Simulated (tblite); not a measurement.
**Run report: C6H9B2, geometry relaxation**

The run: geometry relaxation of C6H9B2, multiplicity 2. Method and program: GFN2-xTB geometry optimisation, gas phase (tblite 0.8.0).

It belongs to a series of runs on one base structure; here: H added to sp C.

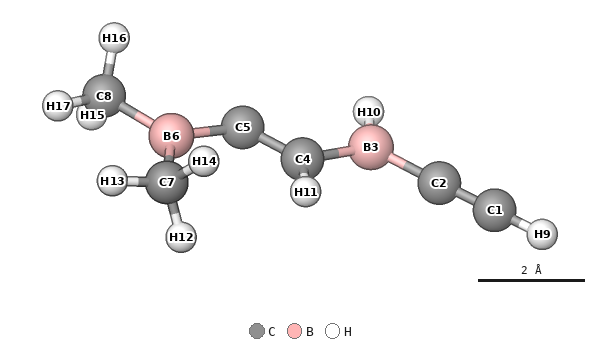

*The structure as given in the input (ball-and-stick view, seen at a tilt; atoms are numbered from 1 in the order of the input).*

Bond lengths as drawn: B–C 1.53 to 1.59 Å, B–H 1.18 Å, C–C 1.22 to 1.34 Å and C–H 1.06 to 1.12 Å.

## Summary

- outcome: converged
- total energy: −536.4866 eV
- hardware: 1 CPU thread, shared host
- wall time: 0.87 s
- peak memory: 0.18 GiB

## Input
```
{"job": {"kind": "relax", "xc": "GFN2-xTB", "basis": "xTB"}, "charge": 0, "multiplicity": 2}
C      4.505500    -1.289800    -0.707500
C      3.622600    -0.633000    -0.192000
B      2.529400     0.185200     0.488200
C      1.019500    -0.091600     0.144500
C      0.062100     0.623100     0.745600
B     -1.479500     0.417200     0.472800
C     -1.999600    -0.697600    -0.538100
C     -2.500300     1.359400     1.247900
H      5.265200    -1.860500    -1.166000
H      2.806800     1.041000     1.253900
H      0.777600    -0.890400    -0.554400
H     -1.596500    -0.509000    -1.546200
H     -3.113600    -0.691000    -0.575400
H     -1.660200    -1.700600    -0.190600
H     -2.312900     2.422900     0.981400
H     -2.384000     1.222600     2.350200
H     -3.549200     1.104200     0.969000
```

The first line tells a small driver script what to run in tblite; the rest is the geometry in Å.

Command:
```bash
OMP_NUM_THREADS=1 python <driver script> task.json out
```

## Log
```
step      E/eV     max force
  0    -535.33328    2.283
  1    -535.47632    1.402
  2    -535.51576    3.398
  3    -535.59711    0.866
  4    -535.61315    0.540
  5    -535.62648    0.360
  6    -535.65132    0.512
  7    -535.67796    0.574
  8    -535.70795    1.379
  9    -535.73548    0.440
 10    -535.75426    0.273
 11    -535.76337    0.270
 12    -535.76888    0.278
 13    -535.78184    0.348
 14    -535.79374    0.425
 15    -535.81177    0.482
 16    -535.83264    0.476
 17    -535.86229    0.561
 18    -535.88750    0.436
 19    -535.91022    0.387
 20    -535.92484    0.362
 21    -535.94166    0.413
 22    -535.96326    0.522
 23    -535.99048    0.468
 24    -536.01430    0.668
 25    -536.02947    0.411
 26    -536.04646    0.331
 27    -536.06313    0.296
 28    -536.08793    0.312
 29    -536.11019    0.359
 30    -536.13857    0.473
 31    -536.16983    0.502
 32    -536.20488    0.438
 33    -536.22643    0.408
 34    -536.24195    0.332
 35    -536.26033    0.307
 36    -536.27540    0.267
 37    -536.28343    0.458
 38    -536.28990    0.293
 39    -536.29686    0.194
 40    -536.31254    0.265
 41    -536.32187    0.172
 42    -536.33512    0.178
 43    -536.34045    0.244
 44    -536.34506    0.272
 45    -536.34977    0.151
 46    -536.35433    0.167
 47    -536.35747    0.167
 48    -536.36061    0.151
 49    -536.36577    0.190
 50    -536.36946    0.173
 51    -536.37239    0.115
 52    -536.37439    0.160
 53    -536.37632    0.251
 54    -536.37920    0.280
 55    -536.38423    0.231
 56    -536.38922    0.191
 57    -536.39269    0.172
 58    -536.39680    0.182
 59    -536.40134    0.240
 60    -536.40623    0.235
 61    -536.41060    0.181
 62    -536.41427    0.228
 63    -536.41882    0.211
 64    -536.42433    0.166
 65    -536.42751    0.108
 66    -536.42974    0.107
 67    -536.43137    0.098
 68    -536.43327    0.146
 69    -536.43560    0.127
 70    -536.43786    0.138
 71    -536.43937    0.062
 72    -536.44028    0.074
 73    -536.44111    0.094
 74    -536.44225    0.133
 75    -536.44401    0.157
 76    -536.44590    0.133
 77    -536.44782    0.119
 78    -536.44976    0.124
 79    -536.45204    0.142
 80    -536.45425    0.175
 81    -536.45592    0.100
 82    -536.45668    0.097
 83    -536.45728    0.068
 84    -536.45788    0.066
 85    -536.45861    0.063
 86    -536.45945    0.063
 87    -536.46028    0.073
 88    -536.46086    0.077
 89    -536.46129    0.073
 90    -536.46171    0.070
 91    -536.46242    0.106
 92    -536.46381    0.104
 93    -536.46518    0.170
 94    -536.46629    0.086
 95    -536.46700    0.063
 96    -536.46740    0.059
 97    -536.46761    0.147
 98    -536.46787    0.035
 99    -536.46803    0.029
100    -536.46830    0.044
101    -536.46862    0.049
102    -536.46902    0.041
103    -536.46930    0.036
104    -536.46954    0.033
105    -536.46981    0.044
106    -536.47009    0.040
107    -536.47033    0.034
108    -536.47052    0.039
109    -536.47074    0.034
110    -536.47110    0.056
111    -536.47155    0.071
112    -536.47200    0.059
113    -536.47234    0.044
114    -536.47258    0.044
115    -536.47283    0.042
116    -536.47318    0.042
117    -536.47363    0.056
118    -536.47419    0.056
119    -536.47477    0.063
120    -536.47537    0.075
121    -536.47591    0.076
122    -536.47651    0.060
123    -536.47706    0.062
124    -536.47760    0.061
125    -536.47798    0.050
126    -536.47831    0.052
127    -536.47866    0.055
128    -536.47912    0.060
129    -536.47958    0.053
130    -536.47991    0.065
131    -536.48008    0.028
132    -536.48017    0.022
133    -536.48023    0.021
134    -536.48033    0.025
135    -536.48048    0.026
136    -536.48067    0.028
137    -536.48084    0.031
138    -536.48094    0.021
139    -536.48098    0.018
140    -536.48102    0.018
141    -536.48108    0.019
142    -536.48118    0.022
143    -536.48131    0.030
144    -536.48144    0.038
145    -536.48154    0.036
146    -536.48165    0.034
147    -536.48177    0.027
148    -536.48188    0.022
149    -536.48197    0.020
150    -536.48202    0.013
151    -536.48206    0.013
152    -536.48210    0.012
153    -536.48212    0.014
154    -536.48215    0.013
155    -536.48218    0.017
156    -536.48222    0.018
157    -536.48227    0.024
158    -536.48235    0.024
159    -536.48247    0.037
160    -536.48268    0.048
161    -536.48304    0.070
162    -536.48360    0.097
163    -536.48443    0.136
164    -536.48441    0.125
165    -536.48483    0.123
166    -536.48566    0.052
167    -536.48604    0.079
168    -536.48622    0.037
169    -536.48639    0.025
170    -536.48652    0.025
171    -536.48656    0.022
172    -536.48658    0.011
173    -536.48660    0.010
174    -536.48661    0.011
175    -536.48662    0.008
```

## Trajectory as extended XYZ (Å, eV, eV/Å), 6 of the 176 frames kept, from step=0 to step=175
```
17
Properties=species:S:1:pos:R:3:forces:R:3 step=0 energy=-535.33328
C     4.5055   -1.2898   -0.7075   -0.6550   0.4610   0.3420
C     3.6226   -0.6330   -0.1920    0.2640  -0.1680  -0.0460
B     2.5294    0.1852    0.4882    0.1040  -0.2600  -0.3720
C     1.0195   -0.0916    0.1445    0.6200   0.9620   1.0530
C     0.0621    0.6231    0.7456   -0.7920  -1.5390  -1.4890
B    -1.4795    0.4172    0.4728    0.4860   0.8440   0.8040
C    -1.9996   -0.6976   -0.5381   -0.2110  -0.1240   0.2840
C    -2.5003    1.3594    1.2479   -0.4110  -0.2590  -0.1300
H     5.2652   -1.8605   -1.1660   -0.0810   0.0650   0.0490
H     2.8068    1.0410    1.2539   -0.0040  -0.2300  -0.1750
H     0.7776   -0.8904   -0.5544   -0.0270  -0.0110  -0.0570
H    -1.5965   -0.5090   -1.5462   -0.2440  -0.2880   0.4000
H    -3.1136   -0.6910   -0.5754    0.8720  -0.1620  -0.1480
H    -1.6602   -1.7006   -0.1906   -0.2760   0.6560  -0.4550
H    -2.3129    2.4229    0.9814   -0.1750  -0.7070   0.4250
H    -2.3840    1.2226    2.3502   -0.1230   0.3500  -0.8840
H    -3.5492    1.1042    0.9690    0.6530   0.4110   0.3960
17
Properties=species:S:1:pos:R:3:forces:R:3 step=35 energy=-536.26033
C     4.4926   -1.2628   -0.5747    0.0130   0.0650  -0.1040
C     3.6405   -0.6369    0.0099   -0.0190   0.0920  -0.0120
B     2.5234    0.1382    0.6655    0.1070  -0.1020   0.0280
C     1.1711    0.1542   -0.1031    0.0540   0.0560   0.1050
C    -0.0582    0.2542    0.3139    0.0500  -0.0040  -0.1060
B    -1.5139    0.2348    0.4507   -0.0920   0.2750   0.1000
C    -2.2556   -0.9003   -0.3938    0.0050   0.0470   0.0500
C    -2.3404    1.3860    1.1917   -0.0260   0.1720  -0.0070
H     5.2415   -1.7719   -1.1199   -0.1080   0.0300   0.1790
H     2.6979    0.7387    1.6674   -0.1140  -0.1850  -0.1840
H     1.3193    0.1087   -1.1885    0.0140   0.0480   0.0930
H    -2.0130   -0.8001   -1.4461    0.0210   0.0700  -0.1800
H    -3.3324   -0.8481   -0.3062   -0.1620  -0.0220   0.0700
H    -1.9344   -1.8958   -0.1199    0.0540  -0.2080   0.1640
H    -1.9768    2.3690    0.8881    0.0150  -0.0290  -0.0720
H    -2.2635    1.3903    2.2795    0.1620  -0.2420  -0.0460
H    -3.4051    1.3537    0.9689    0.0250  -0.0630  -0.0780
17
Properties=species:S:1:pos:R:3:forces:R:3 step=70 energy=-536.43786
C     4.5092   -1.1040   -0.4697   -0.0870   0.0750   0.0510
C     3.5213   -0.6635    0.0675    0.1260  -0.0420  -0.0390
B     2.2358   -0.1390    0.6377    0.0390  -0.0010  -0.0410
C     1.2199    0.4266   -0.3933   -0.0720  -0.0470  -0.0500
C    -0.0594    0.4455   -0.1681    0.0400  -0.0410   0.0120
B    -1.4700    0.3198    0.2100   -0.0520   0.0070  -0.0040
C    -2.2870   -0.9826   -0.2151    0.0020  -0.0300   0.0360
C    -2.1748    1.4541    1.0715   -0.0020   0.0300   0.0220
H     5.3794   -1.4796   -0.9252    0.0270  -0.0210   0.0180
H     1.9956   -0.1880    1.7821   -0.0270  -0.0210  -0.0530
H     1.6210    0.7055   -1.3684   -0.0280   0.0250   0.0750
H    -2.3315   -1.0839   -1.2980    0.0370  -0.0150  -0.0250
H    -3.3105   -0.9740    0.1496   -0.0170   0.0270   0.0230
H    -1.8152   -1.8894    0.1625    0.0340   0.0140  -0.0390
H    -1.7654    2.4487    0.9058   -0.0060  -0.0280  -0.0040
H    -2.0264    1.2249    2.1269   -0.0140   0.0320   0.0300
H    -3.2490    1.4908    0.9077   -0.0010   0.0360  -0.0110
17
Properties=species:S:1:pos:R:3:forces:R:3 step=105 energy=-536.46981
C     4.6491   -0.9735   -0.3838   -0.0060   0.0070   0.0080
C     3.5241   -0.7206   -0.0290   -0.0020   0.0180   0.0150
B     2.1299   -0.4115    0.4344    0.0140  -0.0030   0.0060
C     1.1853    0.4223   -0.4710    0.0090  -0.0100  -0.0290
C    -0.0872    0.4691   -0.2097    0.0040   0.0010  -0.0070
B    -1.4786    0.3549    0.2360   -0.0050  -0.0030  -0.0050
C    -2.2754   -0.9852   -0.1009   -0.0040  -0.0090   0.0300
C    -2.1761    1.5299    1.0504   -0.0020   0.0100   0.0030
H     5.6331   -1.1996   -0.6780    0.0140   0.0000  -0.0270
H     1.7408   -0.8195    1.4594    0.0080  -0.0190   0.0170
H     1.6079    0.8884   -1.3591   -0.0220  -0.0140   0.0350
H    -2.4125   -1.0929   -1.1763    0.0010   0.0070   0.0000
H    -3.2584   -1.0181    0.3612   -0.0110   0.0160  -0.0030
H    -1.7261   -1.8666    0.2268    0.0090  -0.0050  -0.0170
H    -1.6977    2.4968    0.9146    0.0050   0.0050  -0.0160
H    -2.1376    1.3075    2.1172   -0.0080  -0.0220  -0.0140
H    -3.2277    1.6306    0.7914   -0.0060   0.0190   0.0060
17
Properties=species:S:1:pos:R:3:forces:R:3 step=140 energy=-536.48102
C     4.7183   -0.8375   -0.4552   -0.0080  -0.0020   0.0040
C     3.6043   -0.7015   -0.0118   -0.0110   0.0140   0.0050
B     2.2086   -0.5130    0.5118   -0.0010   0.0050   0.0050
C     1.1973    0.2843   -0.3545   -0.0080  -0.0040  -0.0070
C    -0.0730    0.3388   -0.0828    0.0040  -0.0020  -0.0060
B    -1.4940    0.3156    0.2725    0.0060   0.0020  -0.0060
C    -2.3626   -0.9710   -0.0918    0.0010   0.0040  -0.0020
C    -2.1750    1.5638    0.9887    0.0050  -0.0050   0.0010
H     5.6934   -0.9658   -0.8295   -0.0040   0.0010   0.0050
H     1.8777   -0.9733    1.5358    0.0080   0.0000  -0.0140
H     1.5896    0.7566   -1.2540   -0.0010  -0.0070   0.0060
H    -2.5700   -0.9865   -1.1619   -0.0050   0.0030   0.0000
H    -3.3201   -0.9877    0.4222    0.0030  -0.0020   0.0050
H    -1.8408   -1.8994    0.1324    0.0010  -0.0010   0.0010
H    -1.6083    2.4868    0.8899    0.0030  -0.0090  -0.0010
H    -2.2705    1.3595    2.0551   -0.0040   0.0010   0.0040
H    -3.1818    1.7423    0.6163    0.0100   0.0030   0.0000
17
Properties=species:S:1:pos:R:3:forces:R:3 step=175 energy=-536.48662
C     4.7675   -0.7061   -0.3708    0.0040  -0.0010  -0.0010
C     3.6315   -0.6164    0.0258    0.0010  -0.0010  -0.0020
B     2.2092   -0.4984    0.4933    0.0020   0.0010   0.0040
C     1.1662    0.1409   -0.4610    0.0030   0.0000  -0.0010
C    -0.0970    0.2278   -0.1684   -0.0060  -0.0010  -0.0010
B    -1.4995    0.2679    0.2532    0.0000  -0.0010   0.0020
C    -2.4559   -0.9647   -0.0718    0.0010   0.0010  -0.0030
C    -2.0824    1.5496    0.9961    0.0000   0.0030   0.0010
H     5.7622   -0.7913   -0.7034   -0.0040   0.0030   0.0030
H     1.8866   -0.8853    1.5492    0.0000  -0.0020  -0.0010
H     1.5389    0.5070   -1.4161    0.0010   0.0000  -0.0030
H    -2.8650   -0.8586   -1.0770    0.0000   0.0010   0.0060
H    -3.3013   -1.0224    0.6096    0.0030  -0.0030  -0.0040
H    -1.9334   -1.9188   -0.0482   -0.0060   0.0020   0.0000
H    -1.3778    2.3754    1.0581    0.0000   0.0000  -0.0030
H    -2.3750    1.2924    2.0137   -0.0010   0.0010  -0.0040
H    -2.9820    1.9128    0.5013    0.0040  -0.0030   0.0060
```

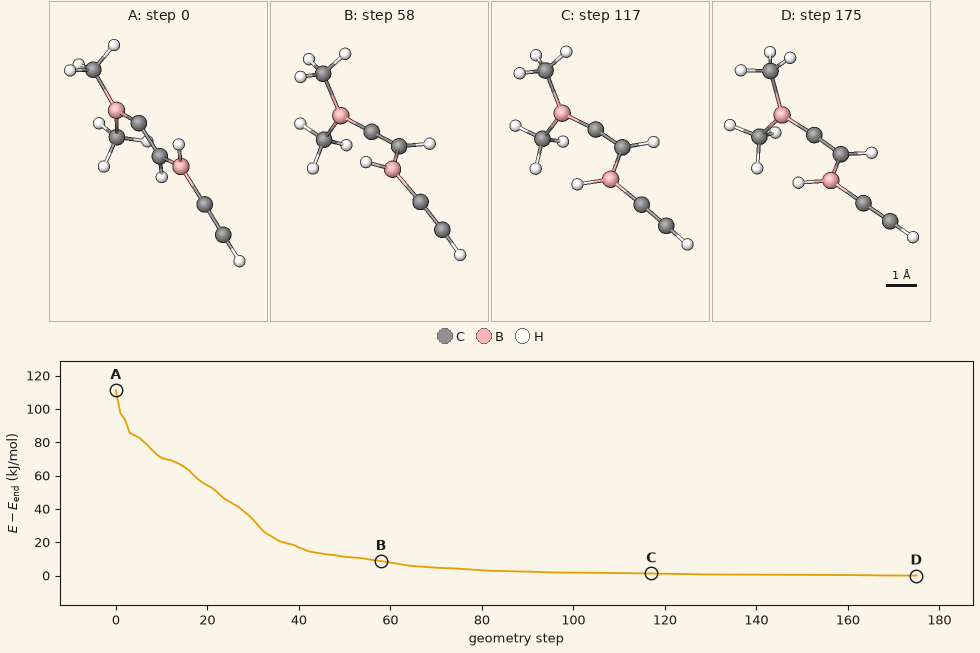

*Frames of the relaxation (ball-and-stick view, seen at a tilt) above the curves, on which the letters mark them (steps are counted from 0).*

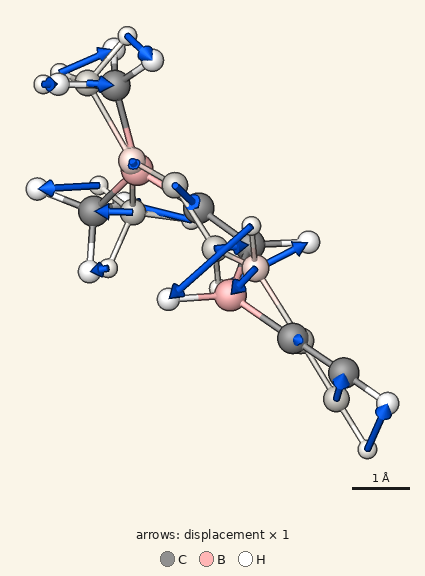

*Start (faint) and end (solid) with the displacements as blue arrows, at true length (ball-and-stick view, seen at a tilt). The two geometries are laid on each other by the best rigid fit.*

Over 175 geometry steps the energy falls by 111.3 kJ/mol. Largest force component: 1.5 eV/Å at the start, 0.006 eV/Å at the end. The largest move after the best rigid fit is that of H10, 2.16 Å. Largest moves by element: H 2.16 Å, C 1.01 Å, B 0.76 Å. Distances before and after: C5–B6 1.579 → 1.465 Å, C4–C5 1.337 → 1.300 Å, C7–H13 1.115 → 1.087 Å, C8–H16 1.117 → 1.090 Å. Among the angles that change: C4–C5–B6 123.5° → 175.7°, B6–C8–H15 110.0° → 113.6°, B6–C7–H14 109.4° → 112.7°. (Atoms are counted from 1 in the order of the input.)

Hardware: one thread of Arm Neoverse V2. The machine was shared with other jobs.
